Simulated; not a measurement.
Consider Sr2PH (built on the sites of a database entry of Sr2HN), space group R-3m.

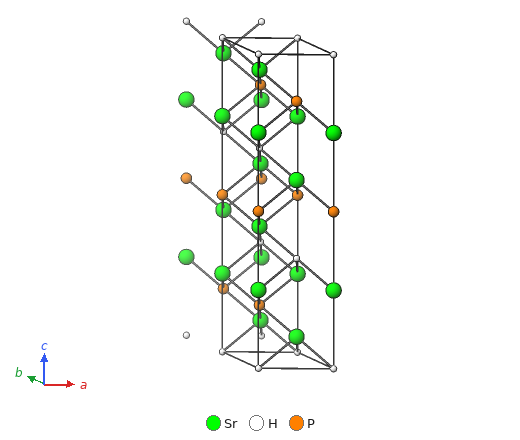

The structure (strontium green, hydrogen white, phosphorus orange). Bonds to atoms that aren't drawn are left out. 1×2×1 conventional cells are drawn. Some periodic images of atoms are drawn too.

It takes space group R-3m (No. 166, trigonal). The conventional cell has a = 4.337 Å, b = 4.337 Å, c = 18.704 Å, α = 90.00°, β = 90.00°, γ = 120.00°. Nearest to Sr lie 3 P at 2.94 Å and 3 H at 2.95 Å. Nearest to H lie 6 Sr at 2.95 Å. Nearest to P lie 6 Sr at 2.94 Å. Farther neighbours are not listed.

```
Sr H P
1.0
     2.16832    1.25188    6.23455
    -2.16832    1.25188    6.23455
     0.00000   -2.50376    6.23455
Sr H P
2 1 1
Direct
  0.75053 0.75053 0.75053
  0.24947 0.24947 0.24947
  0.00000 0.00000 0.00000
  0.50000 0.50000 0.50000
```

Method: DFT PBEsol, scalar-relativistic, plane waves, PAW. Run with cutoff 420 eV, 6×6×6 k-mesh, fixed occupations. The starting cell was built on a prototype and not taken from a measurement, so the phase need not exist.

Activity x (w_L - w)^4 (n + 1)/w, 532 nm, 300 K; the tensors are static ones, while 532 nm light lies above the computed direct gap, where resonance would change the heights; modes without the macroscopic field alone.

Question: Predict the Raman spectrum.

4 atoms give 9 optical modes at Γ; symmetry groups them and decides which can show, and 2 distinct lines are stronger than 1 % of the strongest. The crystal has an inversion centre, so only even (g) modes are Raman active. The Raman spectrum is led by the line at 159 cm⁻¹ (A1g), followed by 108 (Eg).

Lines of the Raman spectrum (strongest = 100):

| position (cm⁻¹) | label | relative intensity |
| --- | --- | --- |
| 108 | Eg | 6.3 |
| 159 | A1g | 100 |
| 206 | Eu | 0.0 |
| 212 | A2u | 0.0 |
| 322 | Eu | 0.0 |
| 562 | A2u | 0.0 |

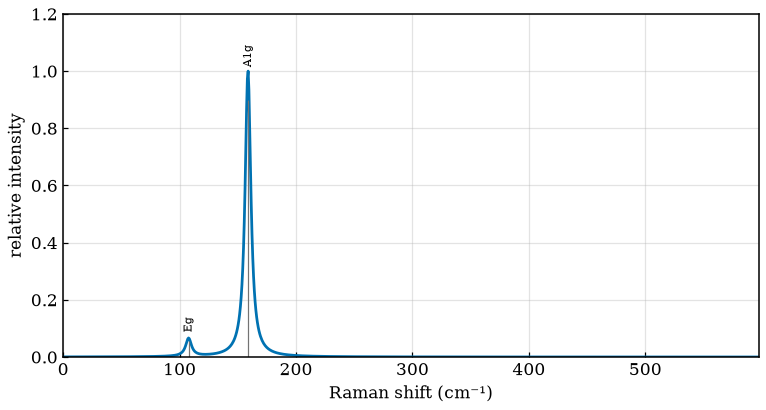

The Raman spectrum, broadened with Lorentzians of width 6 cm⁻¹; bars mark the lines.

Cost of the run (DFPT phonons and Raman tensors, PBEsol, Sr2PH, 4 atoms, k-mesh 6×6×6, cutoff 420 eV): 53 s of wall time on 8 threads of AMD EPYC 9R45 (Zen 5), shared host.

[Logs are printed without paths, hosts, clocks, repeated set-up lines and the standing remarks that a program may print on its own settings, such as how far it seeks lower states.]

[Hosts, paths, dates, database ids (printed as entryN), source tags and the programs' standing remarks are cut or masked in the printed files.]
